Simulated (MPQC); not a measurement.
# One shape, several levels: MgCl2 (SMILES [Cl][Mg][Cl])

Aim: a comparison of 6 runs (HF/STO-3G, HF/3-21G, HF/6-311+G**, PBE0/def2-SVP, BP86/def2-SVPD, MP2/STO-3G) of MgCl2. 

The results are computed with MPQC 2.3.1.

1 further run of the same task is left out (set aside as unsound or not needed).

## (1) Starting point

MgCl2: 3 atoms, total charge 0, spin state singlet. As SMILES, `[Cl][Mg][Cl]`. Geometry: relaxed at PBE0-D4/def2-TZVP.

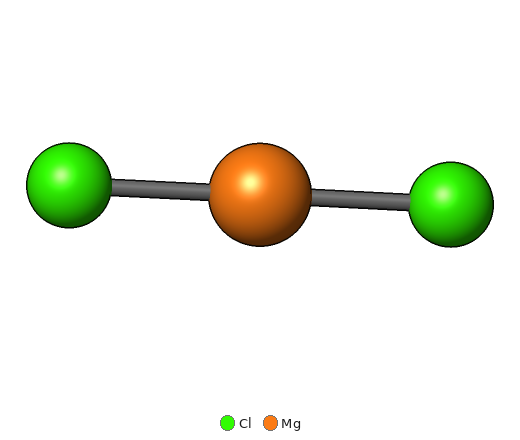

Viewed from a chosen angle; chlorine green, magnesium orange.

## (2) Energy and forces at HF/STO-3G (run 1)

run.in reads:

```
% emacs should use -*- KeyVal -*- mode
molecule<Molecule>: (
   symmetry = c1
   unit = angstrom
   { atoms geometry } = {
      Cl [ 0.464200       2.042800       0.469200 ]
      Mg [ -0.005100      -0.021200      -0.004700 ]
      Cl [ -0.470100      -2.086400      -0.477600 ]
   }
)
basis<GaussianBasisSet>: (
   name = "STO-3G"
   molecule = $:molecule
   basisdir = "."
   puream = yes
)
mpqc: (
   checkpoint = no
   savestate = no
   restart = no
   do_energy = yes
   do_gradient = yes
   optimize = no
   mole<CLHF>: (
      molecule = $:molecule
      basis = $:basis
      total_charge = 0
      memory = 1000000000
      print_evals = yes
      print_npa = yes
      maxiter = 120
      value_accuracy = 1e-08
      guess_wavefunction<CLHF>: (
         molecule = $:molecule
         total_charge = 0
         memory = 1000000000
         value_accuracy = 1e-3
         basis<GaussianBasisSet>: (
            name = "STO-3G"
            molecule = $:molecule
         )
      )
   )
)
```

The basis set STO-3G is read from a file made from the Basis Set Exchange's data (not shown).

On the command line:

```console
mpqc run.in > run.out
```

The log of the run:

```text
MPQC: Massively Parallel Quantum Chemistry
[...]
      CLSCF::init: total charge = 0
[...]
      nbasis = 27
[...]
      iter     1 energy = -1105.5505355330 delta = 5.07183e-01
[...]
  LUMO is    24   A =   0.263356
  total scf energy = -1106.5033596941
[...]
Value of the MolecularEnergy: -1106.5033596941
  Gradient of the MolecularEnergy:
      1    0.0065514282
      2    0.0287276845
      3    0.0066013932
      4   -0.0000966658
      5    0.0000263382
      6   -0.0000225865
      7   -0.0064547623
      8   -0.0287540227
      9   -0.0065788067
  Function Parameters:
    value_accuracy    = 9.459418e-10 (1.000000e-08) (computed)
[...]
      symmetry = c1
[...]
```

Wall time 0.24 s (1 thread of Arm Neoverse V2, shared host).

## (3) Energy and forces at HF/3-21G (run 2)

Changes to run.in since step 2:

```diff
@@ -11,3 +11,3 @@
 basis<GaussianBasisSet>: (
-   name = "STO-3G"
+   name = "3-21G"
    molecule = $:molecule
@@ -32,7 +32,6 @@
       value_accuracy = 1e-08
-      guess_wavefunction<CLHF>: (
+      guess_wavefunction<ExtendedHuckelWfn>: (
          molecule = $:molecule
          total_charge = 0
-         memory = 1000000000
-         value_accuracy = 1e-3
+         multiplicity = 1
          basis<GaussianBasisSet>: (
```

The basis set 3-21G is read from a file made from the Basis Set Exchange's data (not shown).

On the command line:

```console
mpqc run.in > run.out
```

The log of the run:

```text
MPQC: Massively Parallel Quantum Chemistry
[...]
  CLSCF::init: total charge = 0
[...]
  nbasis = 39
[...]
  iter     1 energy = -1106.5797414082 delta = 3.19140e-01
[...]
  LUMO is    24   A =   0.009949
  total scf energy = -1113.2402690198
[...]
Value of the MolecularEnergy: -1113.2402690198
  Gradient of the MolecularEnergy:
      1   -0.0048066383
      2   -0.0212310409
      3   -0.0048689170
      4    0.0000050504
      5   -0.0000021064
      6    0.0000010587
      7    0.0048015880
      8    0.0212331472
      9    0.0048678583
  Function Parameters:
    value_accuracy    = 7.940552e-09 (1.000000e-08) (computed)
[...]
      symmetry = c1
[...]
```

It took 0.48 s on 1 thread of Arm Neoverse V2, shared host.

Runs 3 to 5 aren't shown in full; the table further down has their settings and results.

## (4) Energy and gradient at MP2/STO-3G (run 6)

run.in reads:

```
molecule<Molecule>: (
    symmetry = c1
    unit = angstrom
    { atoms geometry } = {
        Cl [ 0.464200     2.042800     0.469200 ]
        Mg [ -0.005100    -0.021200    -0.004700 ]
        Cl [ -0.470100    -2.086400    -0.477600 ]
    }
)
basis<GaussianBasisSet>: (
    name = "STO-3G"
    molecule = $:molecule
    basisdir = "."
    puream = yes
)
mpqc: (
    checkpoint = no
    savestate = no
    restart = no
    do_energy = yes
    do_gradient = yes
    optimize = no
    mole<MBPT2>: (
        molecule = $:molecule
        basis = $:basis
        memory = 1000000000
        method = mp
        nfzc = 11
        reference<CLHF>: (
            molecule = $:molecule
            basis = $:basis
            total_charge = 0
            memory = 1000000000
            print_evals = yes
            maxiter = 120
            value_accuracy = 1e-08
            guess_wavefunction<CLHF>: (
                molecule = $:molecule
                total_charge = 0
                memory = 1000000000
                value_accuracy = 1e-3
                basis<GaussianBasisSet>: (
                    name = "STO-3G"
                    molecule = $:molecule
                )
            )
        )
    )
)
```

The basis set STO-3G is read from a file made from the Basis Set Exchange's data (not shown).

On the command line:

```console
mpqc -o run.out run.in
```

The log of the run:

```text
MPQC: Massively Parallel Quantum Chemistry
[...]
      CLSCF::init: total charge = 0
[...]
      nbasis = 27
[...]
      iter     1 energy = -1105.5505355330 delta = 5.07183e-01
[...]
  LUMO is    24   A =   0.263356
  total scf energy = -1106.5033596941
[...]
  MP2 correlation energy [au]:         -0.032663300037
  MP2 energy [au]:                   -1106.536022994093
[...]
Value of the MolecularEnergy: -1106.5360229941
  Gradient of the MolecularEnergy:
      1    0.0064856747
      2    0.0284376562
      3    0.0065348553
      4   -0.0000964212
      5    0.0000262727
      6   -0.0000225292
      7   -0.0063892535
      8   -0.0284639289
      9   -0.0065123261
[...]
        symmetry = c1
[...]
```

Wall time 0.58 s (1 thread of Arm Neoverse V2, shared host).

## (5) All runs side by side

```csv
run,level,starting guess,integration grid,energy (Eh),HOMO energy (eV),LUMO energy (eV),HOMO–LUMO gap (eV),wall time
1,HF/STO-3G,STO-3G,–,-1106.503360,-9.37,7.17,16.54,0.24 s
2,HF/3-21G,huckel STO-3G,–,-1113.240269,-12.33,0.27,12.60,0.48 s
3,HF/6-311+G**,STO-3G,–,-1118.793621,-12.32,0.07,12.39,15 s
4,PBE0/def2-SVP,3-21G,xfine,-1119.864419,-8.92,-1.75,7.17,8.7 s
5,BP86/def2-SVPD,STO-3G,xfine,-1120.381619,-7.79,-2.54,5.25,26 s
6,MP2/STO-3G,STO-3G,–,-1106.536023,-9.37,7.17,16.54,0.58 s
```

## (6) Outcome

| quantity | value |
| --- | --- |
| run 6: total energy | -1106.53602 Eh |
| run 6: HOMO energy (Hartree–Fock orbitals) | -9.37 eV |
| run 6: LUMO energy (Hartree–Fock orbitals) | 7.17 eV |
| run 6: HOMO–LUMO gap (Hartree–Fock orbitals) | 16.54 eV |
| run 6: correlation energy (11 core orbitals frozen) | -32.7 mEh |
| run 6: largest force on an atom | 1.537 eV/Å |

What this shows: Over runs 1, 2, 3, 4, 5 the HOMO–LUMO gap runs from 5.25 eV (BP86/def2-SVPD) to 16.54 eV (HF/STO-3G). The two ends differ in method and basis. Totals of different functionals can't be ranked against each other. In runs 1, 6 the basis is minimal, so the values are rough. All runs together took 51 s, the longest 26 s.
